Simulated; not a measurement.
# Run report: BAsH3O, nudged elastic band (part 1 of 2)

System: BAsH3O, multiplicity 2.
Method: UKS B3LYP/def2-SVP.

The run did not end well. It belongs to a series of runs on one base structure; here: band between the two ends.

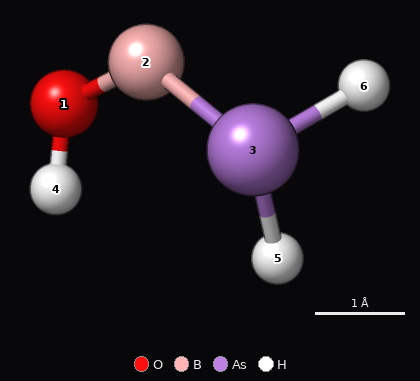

The starting structure (ball-and-stick view, seen at a tilt; atoms are numbered from 1 in the order of the input).

## The input
```yaml
crystal:
  periodic: [false, false, false]
  atoms:
    - { symbol: O, position_ang: [-0.635287, -1.008992, -1.368286] }
    - { symbol: B, position_ang: [-0.955928, -0.378433, -0.243886] }
    - { symbol: As, position_ang: [0.236089, 0.226439, 1.322615] }
    - { symbol: H, position_ang: [0.309366, -1.147539, -1.554994] }
    - { symbol: H, position_ang: [1.431352, 0.691369, 0.470529] }
    - { symbol: H, position_ang: [-0.385594, 1.617156, 1.374022] }
magnetization:
  spin_polarized: true
  initial_magnetization: 1
basis:
  gaussian: { orbitals: def2-SVP }
hamiltonian:
  xc: b3lyp
neb:
  order_check: false
  images: 5
  f_tol: 0.05
  max_iterations: 60
  final_atoms:
    - { symbol: O, position_ang: [0.27789119, -0.22309159, -1.67960978] }
    - { symbol: B, position_ang: [-0.36862117, -0.74070862, -0.75585905] }
    - { symbol: As, position_ang: [0.46489856, 0.14322794, 1.16343322] }
    - { symbol: H, position_ang: [-1.26672761, -1.50332525, -0.5129423] }
    - { symbol: H, position_ang: [1.48827739, 1.07935395, 0.52767455] }
    - { symbol: H, position_ang: [-0.59572036, 1.24454357, 1.25730337] }
  initial_path:
    images:
      - { positions_ang: [[-0.635287, -1.008992, -1.368286], [-0.955928, -0.378433, -0.243886], [0.236089, 0.226439, 1.322615], [0.309366, -1.147539, -1.554994], [1.431352, 0.691369, 0.470529], [-0.385594, 1.617156, 1.374022]] }
      - { positions_ang: [[-0.53745779, -1.21617216, -1.23804222], [-0.71708341, -0.3867997, -0.34779685], [0.19161333, 0.23884094, 1.33773782], [-0.00966723, -0.96017289, -1.68165889], [1.4524524, 0.68937294, 0.6438153], [-0.3798593, 1.63493087, 1.28594484]] }
      - { positions_ang: [[-0.43962858, -1.42335233, -1.10779843], [-0.47823882, -0.39516639, -0.45170769], [0.14713767, 0.25124289, 1.35286064], [-0.32870046, -0.77280678, -1.80832378], [1.4735528, 0.68737688, 0.81710159], [-0.37412461, 1.65270573, 1.19786767]] }
      - { positions_ang: [[-0.34179937, -1.63053249, -0.97755465], [-0.23939422, -0.40353309, -0.55561854], [0.102662, 0.26364483, 1.36798346], [-0.64773369, -0.58544067, -1.93498867], [1.4946532, 0.68538082, 0.99038789], [-0.36838991, 1.6704806, 1.10979051]] }
      - { positions_ang: [[-0.13523585, -1.16138553, -1.21157303], [-0.28246987, -0.51592494, -0.62236538], [0.22340752, 0.22350587, 1.29980004], [-0.854065, -0.89140219, -1.46097321], [1.49252793, 0.8167052, 0.83615011], [-0.44416673, 1.52850159, 1.15896146]] }
      - { positions_ang: [[0.07132767, -0.69223856, -1.4455914], [-0.32554552, -0.62831678, -0.68911221], [0.34415304, 0.1833669, 1.23161663], [-1.0603963, -1.19736372, -0.98695776], [1.49040266, 0.94802957, 0.68191233], [-0.51994355, 1.38652258, 1.20813242]] }
      - { positions_ang: [[0.27789119, -0.22309159, -1.67960978], [-0.36862117, -0.74070862, -0.75585905], [0.46489856, 0.14322794, 1.16343322], [-1.26672761, -1.50332525, -0.5129423], [1.48827739, 1.07935395, 0.52767455], [-0.59572036, 1.24454357, 1.25730337]] }
```

Machine: 2 threads of Intel Xeon (Sapphire Rapids), 16 GiB of memory available, shared host.

Launch command:
```bash
dft run input.yaml --threads 2 --pin off --max-ram 3072MiB --backend cpu --events-out ev --progress --plain --runs-dir out
```

## Log
```
Engine: dft, x86_64-unknown-linux-gnu
Functional definition: B3LYP
  parameter a0 = 0.2
  parameter ax = 0.72
  parameter ac = 0.81
  exchange = (1 - a0 - ax)*slater_x + ax*b88_x + a0*exact_x
  correlation = (1 - ac)*vwn_rpa_c + ac*lyp_c
804 factors; integrals over basis functions are off by at most 2.3e-4 eV
mean field evaluation 1: about -63600.6707 eV, gradient 3.2e1 eV
mean field evaluation 2: about -63592.6182 eV, gradient 5.6e1 eV
mean field evaluation 4: about -63604.2357 eV, gradient 1.8e0 eV
mean field evaluation 8: about -63604.2784 eV, gradient 6.6e-2 eV
mean field evaluation 16: about -63604.2785 eV, gradient 4.5e-5 eV
mean field -63604.27845150 eV, -2337.4141205641 hartree, gradient 4.5e-5 eV, S^2 0.752315; 0 other end points of the search recorded, 0 dependent functions left out
the calculation of the forces begins
reference -63604.27865662 eV, -2337.4141281023 hartree; 25, 24 occupied and 50, 51 virtual orbitals, 804 factors
804 factors; integrals over basis functions are off by at most 8.4e-4 eV
mean field evaluation 32: about -63604.9733 eV, gradient 4.6e-4 eV
mean field -63604.97327181 eV, -2337.4396547397 hartree, gradient 4.8e-5 eV, S^2 0.759398; 0 other end points of the search recorded, 0 dependent functions left out
[... from here on the field's lines of each further geometry are left out, up to the last ...]
NEB iter   1: max|band force component| = 1.013e2 eV/Å  barrier→ = 16.3321 eV  barrier← = 17.0269 eV  Δτ_max = 0.1927 Å  (222 SCF iters)
NEB iter   2: max|band force component| = 6.214e1 eV/Å  barrier→ = 9.3904 eV  barrier← = 10.0852 eV  Δτ_max = 0.2000 Å  (185 SCF iters)
NEB iter   3: max|band force component| = 2.799e1 eV/Å  barrier→ = 3.5095 eV  barrier← = 4.2043 eV  Δτ_max = 0.1964 Å  (183 SCF iters)
NEB iter   4: max|band force component| = 1.242e1 eV/Å  barrier→ = 1.4587 eV  barrier← = 2.1535 eV  Δτ_max = 0.1933 Å  (180 SCF iters)
NEB iter   5: max|band force component| = 4.081e0 eV/Å  barrier→ = 0.9669 eV  barrier← = 1.6617 eV  Δτ_max = 0.1989 Å  (172 SCF iters)
NEB iter   6: max|band force component| = 2.267e0 eV/Å  barrier→ = 0.5514 eV  barrier← = 1.2462 eV  Δτ_max = 0.1923 Å  (172 SCF iters)
NEB iter   7: max|band force component| = 1.514e0 eV/Å  barrier→ = 0.3370 eV  barrier← = 1.0319 eV  Δτ_max = 0.1942 Å  (176 SCF iters)
NEB iter   8: max|band force component| = 1.432e0 eV/Å  barrier→ = 0.2755 eV  barrier← = 0.9703 eV  Δτ_max = 0.1942 Å  (174 SCF iters)
NEB iter   9: max|band force component| = 2.053e0 eV/Å  barrier→ = 0.4670 eV  barrier← = 1.1618 eV  Δτ_max = 0.0988 Å  (183 SCF iters)
NEB iter  10: max|band force component| = 1.831e0 eV/Å  barrier→ = 0.5888 eV  barrier← = 1.2836 eV  Δτ_max = 0.1032 Å  (170 SCF iters)
NEB iter  11: max|band force component| = 1.750e0 eV/Å  barrier→ = 0.6677 eV  barrier← = 1.3626 eV  Δτ_max = 0.1980 Å  (174 SCF iters)
NEB iter  12: max|band force component| = 2.033e0 eV/Å  barrier→ = 0.6987 eV  barrier← = 1.3936 eV  Δτ_max = 0.2000 Å  (173 SCF iters)
NEB iter  13: max|band force component| = 2.007e0 eV/Å  barrier→ = 0.8284 eV  barrier← = 1.5232 eV  Δτ_max = 0.1951 Å  (184 SCF iters)
NEB iter  14: max|band force component| = 2.080e0 eV/Å  barrier→ = 0.9432 eV  barrier← = 1.6380 eV  Δτ_max = 0.0964 Å  (182 SCF iters)
NEB iter  15: max|band force component| = 1.523e0 eV/Å  barrier→ = 0.9835 eV  barrier← = 1.6784 eV  Δτ_max = 0.1865 Å  (173 SCF iters)
NEB iter  16: max|band force component| = 1.994e0 eV/Å  barrier→ = 1.2197 eV  barrier← = 1.9145 eV  Δτ_max = 0.2000 Å  (180 SCF iters)
NEB iter  17: max|band force component| = 2.011e0 eV/Å  barrier→ = 1.3101 eV  barrier← = 2.0049 eV  Δτ_max = 0.2000 Å  (180 SCF iters)
NEB iter  18: max|band force component| = 2.106e0 eV/Å  barrier→ = 1.3753 eV  barrier← = 2.0701 eV  Δτ_max = 0.2000 Å  (179 SCF iters)
NEB iter  19: max|band force component| = 2.036e0 eV/Å  barrier→ = 1.4677 eV  barrier← = 2.1625 eV  Δτ_max = 0.2000 Å  (181 SCF iters)
NEB iter  20: max|band force component| = 2.318e0 eV/Å  barrier→ = 1.4934 eV  barrier← = 2.1882 eV  Δτ_max = 0.2000 Å  (181 SCF iters)
NEB iter  21: max|band force component| = 2.096e0 eV/Å  barrier→ = 1.4675 eV  barrier← = 2.1623 eV  Δτ_max = 0.2000 Å  (180 SCF iters)
NEB iter  22: max|band force component| = 1.529e0 eV/Å  barrier→ = 1.4499 eV  barrier← = 2.1447 eV  Δτ_max = 0.2000 Å  (184 SCF iters)
NEB iter  23: max|band force component| = 2.146e0 eV/Å  barrier→ = 1.5383 eV  barrier← = 2.2331 eV  Δτ_max = 0.1002 Å  (180 SCF iters)
NEB iter  24: max|band force component| = 1.173e0 eV/Å  barrier→ = 1.4321 eV  barrier← = 2.1269 eV  Δτ_max = 0.2000 Å  (171 SCF iters)
NEB iter  25: max|band force component| = 1.097e0 eV/Å  barrier→ = 1.4100 eV  barrier← = 2.1048 eV  Δτ_max = 0.2000 Å  (176 SCF iters)
NEB iter  26: max|band force component| = 7.836e0 eV/Å  barrier→ = 2.0635 eV  barrier← = 2.7583 eV  Δτ_max = 0.1010 Å  (178 SCF iters)
NEB iter  27: max|band force component| = 5.008e0 eV/Å  barrier→ = 1.7596 eV  barrier← = 2.4545 eV  Δτ_max = 0.2000 Å  (168 SCF iters)
NEB iter  28: max|band force component| = 1.986e0 eV/Å  barrier→ = 1.4853 eV  barrier← = 2.1801 eV  Δτ_max = 0.2000 Å  (168 SCF iters)
NEB iter  29: max|band force component| = 1.542e0 eV/Å  barrier→ = 1.4539 eV  barrier← = 2.1487 eV  Δτ_max = 0.2000 Å  (174 SCF iters)
NEB iter  30: max|band force component| = 1.475e0 eV/Å  barrier→ = 1.4894 eV  barrier← = 2.1842 eV  Δτ_max = 0.1970 Å  (175 SCF iters)
NEB iter  31: max|band force component| = 1.100e0 eV/Å  barrier→ = 1.5675 eV  barrier← = 2.2624 eV  Δτ_max = 0.2000 Å  (184 SCF iters)
NEB iter  32: max|band force component| = 1.145e0 eV/Å  barrier→ = 1.6517 eV  barrier← = 2.3466 eV  Δτ_max = 0.1007 Å  (189 SCF iters)
NEB iter  33: max|band force component| = 6.694e-1 eV/Å  barrier→ = 1.5730 eV  barrier← = 2.2678 eV  Δτ_max = 0.1006 Å  (172 SCF iters)
NEB iter  34: max|band force component| = 1.435e0 eV/Å  barrier→ = 1.5175 eV  barrier← = 2.2124 eV  Δτ_max = 0.0503 Å  (169 SCF iters)
NEB iter  35: max|band force component| = 1.266e0 eV/Å  barrier→ = 1.4698 eV  barrier← = 2.1646 eV  Δτ_max = 0.0500 Å  (176 SCF iters)
NEB iter  36: max|band force component| = 6.466e-1 eV/Å  barrier→ = 1.4227 eV  barrier← = 2.1175 eV  Δτ_max = 0.1001 Å  (176 SCF iters)
NEB iter  37: max|band force component| = 7.900e-1 eV/Å  barrier→ = 1.5287 eV  barrier← = 2.2235 eV  Δτ_max = 0.0973 Å  (172 SCF iters)
NEB iter  38: max|band force component| = 1.116e0 eV/Å  barrier→ = 1.6760 eV  barrier← = 2.3708 eV  Δτ_max = 0.0500 Å  (171 SCF iters)
NEB iter  39: max|band force component| = 1.143e0 eV/Å  barrier→ = 1.7357 eV  barrier← = 2.4305 eV  Δτ_max = 0.0499 Å  (174 SCF iters)
NEB iter  40: max|band force component| = 1.135e0 eV/Å  barrier→ = 1.8121 eV  barrier← = 2.5069 eV  Δτ_max = 0.0995 Å  (173 SCF iters)
NEB iter  41: max|band force component| = 1.248e0 eV/Å  barrier→ = 1.9432 eV  barrier← = 2.6381 eV  Δτ_max = 0.2000 Å  (174 SCF iters)
NEB iter  42: max|band force component| = 2.179e0 eV/Å  barrier→ = 2.0589 eV  barrier← = 2.7538 eV  Δτ_max = 0.1911 Å  (175 SCF iters)
NEB iter  43: max|band force component| = 3.447e0 eV/Å  barrier→ = 2.1491 eV  barrier← = 2.8439 eV  Δτ_max = 0.1960 Å  (176 SCF iters)
NEB iter  44: max|band force component| = 3.796e0 eV/Å  barrier→ = 2.1156 eV  barrier← = 2.8104 eV  Δτ_max = 0.1982 Å  (174 SCF iters)
NEB iter  45: max|band force component| = 2.445e0 eV/Å  barrier→ = 2.1246 eV  barrier← = 2.8194 eV  Δτ_max = 0.1966 Å  (180 SCF iters)
NEB iter  46: max|band force component| = 2.571e0 eV/Å  barrier→ = 2.0875 eV  barrier← = 2.7823 eV  Δτ_max = 0.2000 Å  (191 SCF iters)
NEB iter  47: max|band force component| = 2.202e0 eV/Å  barrier→ = 1.9020 eV  barrier← = 2.5968 eV  Δτ_max = 0.1033 Å  (192 SCF iters)
NEB iter  48: max|band force component| = 1.834e0 eV/Å  barrier→ = 1.7175 eV  barrier← = 2.4123 eV  Δτ_max = 0.1939 Å  (174 SCF iters)
NEB iter  49: max|band force component| = 1.553e0 eV/Å  barrier→ = 1.6698 eV  barrier← = 2.3646 eV  Δτ_max = 0.0986 Å  (186 SCF iters)
NEB iter  50: max|band force component| = 9.975e-1 eV/Å  barrier→ = 1.5067 eV  barrier← = 2.2015 eV  Δτ_max = 0.2000 Å  (172 SCF iters)
NEB iter  51: max|band force component| = 8.116e-1 eV/Å  barrier→ = 1.4265 eV  barrier← = 2.1213 eV  Δτ_max = 0.2000 Å  (185 SCF iters)
NEB iter  52: max|band force component| = 1.198e0 eV/Å  barrier→ = 1.4033 eV  barrier← = 2.0981 eV  Δτ_max = 0.1000 Å  (173 SCF iters)
NEB iter  53: max|band force component| = 1.010e0 eV/Å  barrier→ = 1.3890 eV  barrier← = 2.0838 eV  Δτ_max = 0.1969 Å  (172 SCF iters)
NEB iter  54: max|band force component| = 1.340e0 eV/Å  barrier→ = 1.3820 eV  barrier← = 2.0768 eV  Δτ_max = 0.0993 Å  (182 SCF iters)
NEB iter  55: max|band force component| = 3.934e-1 eV/Å  barrier→ = 1.3738 eV  barrier← = 2.0686 eV  CI = image 1  Δτ_max = 0.1529 Å  (174 SCF iters)
NEB iter  56: max|band force component| = 9.698e-1 eV/Å  barrier→ = 1.3730 eV  barrier← = 2.0678 eV  CI = image 1  Δτ_max = 0.0684 Å  (171 SCF iters)
NEB iter  57: max|band force component| = 4.829e-1 eV/Å  barrier→ = 1.3712 eV  barrier← = 2.0661 eV  CI = image 1  Δτ_max = 0.1531 Å  (171 SCF iters)
NEB iter  58: max|band force component| = 2.799e-1 eV/Å  barrier→ = 1.3694 eV  barrier← = 2.0642 eV  CI = image 1  Δτ_max = 0.1569 Å  (172 SCF iters)
NEB iter  59: max|band force component| = 3.685e-1 eV/Å  barrier→ = 1.3684 eV  barrier← = 2.0632 eV  CI = image 1  Δτ_max = 0.0786 Å  (176 SCF iters)
the calculation of the forces begins
reference -63603.23442287 eV, -2337.3757532198 hartree; 25, 24 occupied and 50, 51 virtual orbitals, 804 factors
these checks for a lower state are left out or cut short: starts, cluster_reference, orbital_swaps, neighbouring_geometries, increment
807 factors; integrals over basis functions are off by at most 3.9e-4 eV
mean field -63605.05151051 eV, -2337.4425299587 hartree, gradient 7.2e-6 eV, S^2 0.752841; 0 other end points of the search recorded, 0 dependent functions left out
the calculation of the forces begins
reference -63605.05173978 eV, -2337.4425383844 hartree; 25, 24 occupied and 50, 51 virtual orbitals, 807 factors
NEB iter  60: max|band force component| = 4.106e-1 eV/Å  barrier→ = 1.3675 eV  barrier← = 2.0623 eV  CI = image 1  Δτ_max = 0.0394 Å  (171 SCF iters)
```

Timing: the B3LYP/def2-SVP path search behind this (6 atoms in its input) lasted 7.3 min of wall time on 2 threads of Intel Xeon Platinum 8488C (Sapphire Rapids). The machine was shared, and the program was a development build.
